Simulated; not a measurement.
# Where P sits on Ru(0001)

P atoms on one face of a Ru(0001) slab of four planes, one for every four atoms of the outermost plane. The atoms were relaxed with PBE. Deeper planes are drawn paler.

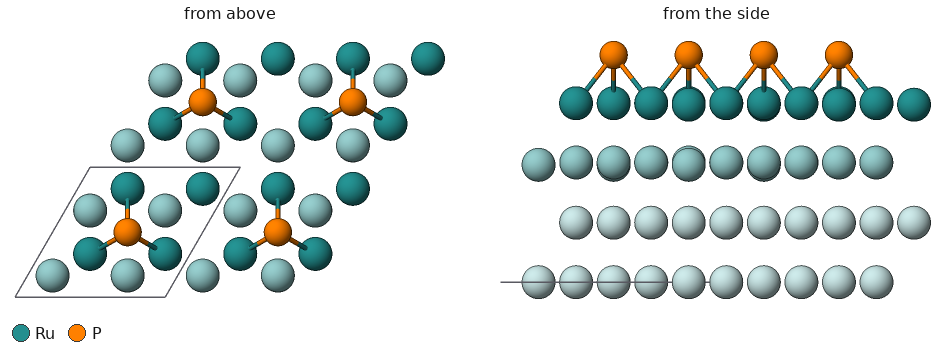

Each P sits in a hollow between three atoms, 1.75 Å above the outermost plane of Ru, with P–Ru distances of 2.33 Å. No atom of the second plane lies below it, which makes it the fcc hollow. Whether another site would be lower in energy isn't told by this run.

Run time: 2.6 min on 4 threads of Arm Neoverse V1, shared host (relaxation of atoms and DOS, PBE, PRu16, 17 atoms, k-mesh 6×6×1, cutoff 420 eV).
